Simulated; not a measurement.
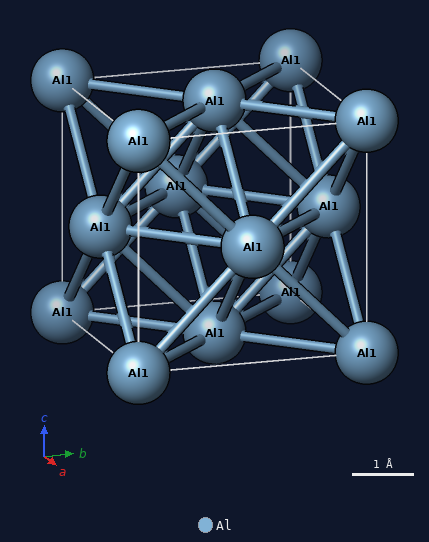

**Figure 1.** The starting structure (ball-and-stick view of the cell 4 times as large as that of the calculation, set on its symmetry axes, seen slightly off an axis; atoms are numbered from 1 in the order of the input). An atom can appear more than once, as a periodic image.

**Run report: Al, geometry relaxation**

System: Al (1 atom in the cell).
Method: DFT, LDA, PAW with the program's default frozen-core files, scalar-relativistic, no spin polarisation.

The structure was built on a prototype by a generator; it need not be a known phase. It belongs to a series of runs on one base structure; here: cell relaxed at zero pressure. Figures and captions count atoms from 1; the log counts them from 0 in places.

What the program printed:
```
Engine: dft, aarch64-unknown-linux-gnu
Pseudopotentials: kind: paw
Pseudopotential: Al, paw, valence charge 3, recommended cutoff 420 eV (normal), Al.paw
Functional definition: SPW92
  exchange = slater_x
  correlation = pw_c
Crystal: 1 atoms, lattice volume = 15.799 Å³
Basis set: ecut = 420 eV, 331 PW (Γ)
Bands: 6, of which v1, the nominal top of the filled ones, is band 2 counted from 1 (1 counted from 0)
Symmetry: 48 space group operations
Space group: Fm-3m (ITA 225), of the structure as read, at distance tolerance 2.5e-5 Å
k-points: 145 of 4096
Non-local potential: Al, projectors of the file, l = 0: 2, l = 1: 2, l = 2: 1
PAW form: soft (Blöchl's): semilocal exchange-correlation on the pseudo side does not see the compensation charge
PAW frozen core: Al, regenerated for the run's functional, and the local potential with it (the file was generated under x = pbe(κ = 0.804, μ = 0.2195149727645171), c = pbe(β = 0.06672455060314922))
PAW one-centre angular grid: Al, 110 points (default); XC on 64 Gauss nodes
Initial density: superposition of atomic densities (neutral atoms: chi_scale 0, normalization atom), corrected by the library's trained network
Initial wavefunctions: pseudopotential atomic-orbital guess
Functional: x = slater, c = lda
SCF iter   1: F=—  HF=-512.887269 eV  |F-HF|=—  |Δ(HF+E_count)|=         —  Δρ=3.46e-3  dr2=1.77e-3  ethr=1.77e-3  ⟨swp⟩=4.8  Hψ=7658  notcnv=0
preconditioner: auto → none  [metal: Δε(μ)=0.129 eV  Ē_g=13.483 eV  σ=0.080 eV  W_gap=0.37  n_scr=0 (ndim 8)  ℏωp=16.2 eV  f_vac=0.000  D(μ)=0.30/eV (n_scr^D=0)]
SCF iter   2: F=—  HF=-512.886638 eV  |F-HF|=—  |Δ(HF+E_count)|=   6.31e-4  Δρ=1.57e-3  dr2=3.53e-4  ethr=5.89e-5  ⟨swp⟩=1.0  Hψ=2031  notcnv=0
SCF iter   3: F=—  HF=-512.886491 eV  |F-HF|=—  |Δ(HF+E_count)|=   1.47e-4  Δρ=4.20e-5  dr2=1.33e-7  ethr=1.18e-5  ⟨swp⟩=2.0  Hψ=1027  notcnv=0
SCF iter   4: F=—  HF=-512.886491 eV  |F-HF|=—  |Δ(HF+E_count)|=   3.32e-7  Δρ=4.73e-6  dr2=1.98e-9  ethr=4.44e-9  ⟨swp⟩=1.1  Hψ=844  notcnv=0
iter 5 did not close the SCF: its close was put off for the readings that it lacked (scf_convergence_deferred on its scf_iter line)
SCF iter   5: F=-512.886491 eV  HF=-512.886491 eV  |F-HF|=2.27e-13  |Δ(HF+E_count)|=  5.58e-10  Δρ=9.40e-8  dr2=7.94e-13  ethr=6.60e-11  ⟨swp⟩=1.7  Hψ=960  notcnv=0
SCF iter   6: F=-512.886491 eV  HF=-512.886491 eV  |F-HF|=0.00e0  |Δ(HF+E_count)|=  4.55e-13  Δρ=3.90e-9  dr2=2.10e-15  ethr=1.00e-12  ⟨swp⟩=1.0  Hψ=2083  notcnv=0
SCF 1 converged in 6 iterations: F = -512.886491 eV  dr2 = 2.10e-15
  greatest PAW one-centre occupation: 0.458 electrons in one spin orbital (limit 2), on the Al atom at site 0 (counted from 0), in its partial waves of l = 0
relax step   1: F+E_penalty+E_count = -512.88649118 eV  Δ(F+E_penalty+E_count) = +0.000e0 eV  max|allowed force component| = 0.000e0 eV/Å  Δτ_max = 0.0000 Å  P = +0.030 GPa  Ω = 15.799 Å³  (6 SCF iters, dr2 threshold 1.00e-7 eV, accepted)
Initial density: handed on by an earlier stage of this run
Initial wavefunctions: pseudopotential atomic-orbital guess (no wavefunctions were taken with the density)
iter 1 solved again at ethr=2.03e-9 eV; its pass at ethr=3.10e-3 eV (dr2=6.09e-8 eV) is discarded
SCF iter   1: F=—  HF=-512.886491 eV  |F-HF|=—  |Δ(HF+E_count)|=         —  Δρ=6.43e-9  dr2=5.48e-15  ethr=2.03e-9  ⟨swp⟩=3.3  Hψ=10458  notcnv=0
eigensolver tolerance schedule: the retry pair's looser diagonalisation over-reported the residual by 11112832.41 of it (diagonalisation noise at an unbounded share of the residual, at the tolerance the schedule requests for it); recorded, not acted on — ethr = c·dr2/N_el stays at c = 1.0e-1
preconditioner: auto → none  [metal: Δε(μ)=0.128 eV  Ē_g=13.488 eV  σ=0.080 eV  W_gap=0.37  n_scr=0 (ndim 8)  ℏωp=16.2 eV  f_vac=0.000  D(μ)=0.30/eV (n_scr^D=0)]
SCF iter   2: F=-512.886491 eV  HF=-512.886491 eV  |F-HF|=0.00e0  |Δ(HF+E_count)|=  1.89e-11  Δρ=2.85e-9  dr2=1.05e-15  ethr=1.00e-12  ⟨swp⟩=4.2  Hψ=2023  notcnv=0
SCF 2 converged in 2 iterations: F = -512.886491 eV  dr2 = 1.05e-15
relax step   2: F+E_penalty+E_count = -512.88649118 eV  Δ(F+E_penalty+E_count) = +0.000e0 eV  max|allowed force component| = 0.000e0 eV/Å  Δτ_max = 0.0000 Å  P = +0.030 GPa  Ω = 15.799 Å³  stress off target by 3.01e-2 GPa  SCF on the basis re-selected at this cell (its energy is not comparable with the rows above)  (2 SCF iters)
```

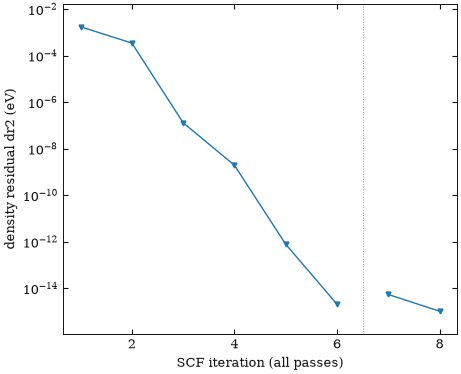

**Figure 2.** Convergence of the self-consistent field: density residual dr2 against the SCF iteration. The dotted lines part the SCF passes of the relaxation: geometry steps, rejected trials and re-solves on a re-selected basis. The passes take 6 and 2 iterations.

```
basis re-selected at this cell: Δ(F+E_penalty+E_count) = +0.000e0 eV, ΔP = +0.000 GPa vs the last step (what re-selecting the basis moved, of the pressure what is left beyond the Pulay correction that the steps carried, after the strain that the cell walked since its last selection, with what the two solves' SCF thresholds leave and, on support functions, any second-order correction that the steps lacked; it is no measure of the basis error at this ecutwfc). This SCF's stress stands 3.01e-2 GPa from its target on what of the cell is left free (relax.cell.stress_tol is 5.00e-2 GPa) and its largest allowed force component is 0.00e0 eV/Å (relax.f_tol is 5.00e-3 eV/Å): within both
SCF converged after 2 iterations
Free energy (F): -512.886491 eV
Harris-Foulkes:  -512.886491 eV  (|F-HF|=0.00e0)
Internal energy: -512.879809 eV  (E = F + TS)
E sigma→0 (E₀):  -512.883150 eV
Entropy (-TS):   -0.006683 eV (-6.683 meV/atom)
Fermi energy:    8.227041 eV
--- Per-component energies (eV) ---
  E_band       = 10.998415
  E_kinetic    = 23.498182
  E_local      = 9.948294  (includes V_loc(G=0)·N_el)
  E_nonlocal   = 11.037091
  E_hartree    = 0.106982
  E_xc         = -39.622074
  E_vxc        = -29.658170  (∫ρ·V_xc dr)
  E_paw        = -443.317411  (= ΣΔE_a)
  E_vpaw       = -4.040942  (= ΣTr[D̂ρ^β])
  E_aug_tail   = -0.000004  (compensation charges beyond the density's cutoff)
  E_ewald      = -74.586585
  E_core_change = 0.055717  (= ΣΔE_core)
  E_smearing   = -0.006683  (= −TS)
  E_closure    = 0.000000  (closes the sum)
  Σ components = -512.886491   (vs F -512.886491, Δ=0.00e0)
--- Forces (eV/Å), atoms counted from 1 ---
  atom   1  Al     0.00000000    -0.00000000    -0.00000000
  max |Σ_I F_I| component: 1.28e-32 eV/Å
--- Stress (GPa, compression-positive) ---
        0.030120       0.000000       0.000000
        0.000000       0.030120      -0.000000
        0.000000       0.000000       0.030120
  P = ⅓ Tr σ = 0.0301 GPa (0.301 kbar)
--- Relaxed structure (1 steps of the walk, 1 accepted, 1 SCFs on fresh bases) ---
  F+E_penalty+E_count = -512.88649118 eV   max|allowed force component| = 0.000e0 eV/Å   (the final SCF, on the basis selected at the relaxed cell)
  cell:  # Å, volume = 15.7990 Å³
    - [0.0, 1.9915896829, 1.9915896829]
    - [1.9915896829, 0.0, 1.9915896829]
    - [1.9915896829, 1.9915896829, 0.0]
  atoms:
    - { symbol: Al, position: [0.0, 0.0, 0.0] }
```

Trajectory as extended XYZ (Å, eV, eV/Å), 2 frames, from step=1 to step=2:
```
1
Lattice="0.0000 1.9916 1.9916 1.9916 0.0000 1.9916 1.9916 1.9916 0.0000" Properties=species:S:1:pos:R:3:forces:R:3 step=1 energy=-512.88649 pressure_GPa=0.03
Al    0.0000    0.0000    0.0000    0.0000   0.0000   0.0000
1
Lattice="0.0000 1.9916 1.9916 1.9916 0.0000 1.9916 1.9916 1.9916 0.0000" Properties=species:S:1:pos:R:3:forces:R:3 step=2 energy=-512.88649 pressure_GPa=0.03
Al    0.0000    0.0000    0.0000    0.0000   0.0000   0.0000
```

This output came from the following input.

Input:
```yaml
crystal:
  lattice:
    - [0.0, 1.9915896829, 1.9915896829]
    - [1.9915896829, 0.0, 1.9915896829]
    - [1.9915896829, 1.9915896829, 0.0]
  atoms:
    - { symbol: Al, position: [0.0, 0.0, 0.0] }
kpoints:
  mp_grid: { grid: [16, 16, 16] }
scf:
  occupations: { method: fermi_dirac, width: 0.08 }
hamiltonian:
  xc: lda
  pseudopotentials: { kind: paw }
output:
  forces: true
  stress: true
relax:
  f_tol: 0.005
  max_steps: 40
  cell: {}
```

Launch command:
```bash
dft run input.yaml --threads 1 --pin off --max-ram 2048MiB --backend cpu --events-out ev --progress --plain --runs-dir out
```

Key numbers:

```json
{"quantity": "outcome", "value": "converged"}
{"quantity": "space group (tolerance 0.01 Å)", "value": "Fm-3m (225)"}
{"quantity": "electrons treated", "value": "3"}
{"quantity": "free energy", "value": "−512.8865 eV"}
{"quantity": "Fermi energy", "value": "8.227 eV"}
{"quantity": "pressure", "value": "0.03 GPa"}
{"quantity": "final volume", "value": "15.80 Å³"}
{"quantity": "largest force (length of the vector) at the end", "value": "under 0.001 eV/Å"}
{"quantity": "final cell", "value": "a = 2.817 Å, b = 2.817 Å, c = 2.817 Å, α = 60.00°, β = 60.00°, γ = 60.00°"}
{"quantity": "hardware", "value": "1 thread of Arm Neoverse V1, 112 GiB of memory available, shared host"}
{"quantity": "wall time", "value": "2 s"}
{"quantity": "peak memory", "value": "0.26 GiB"}
```
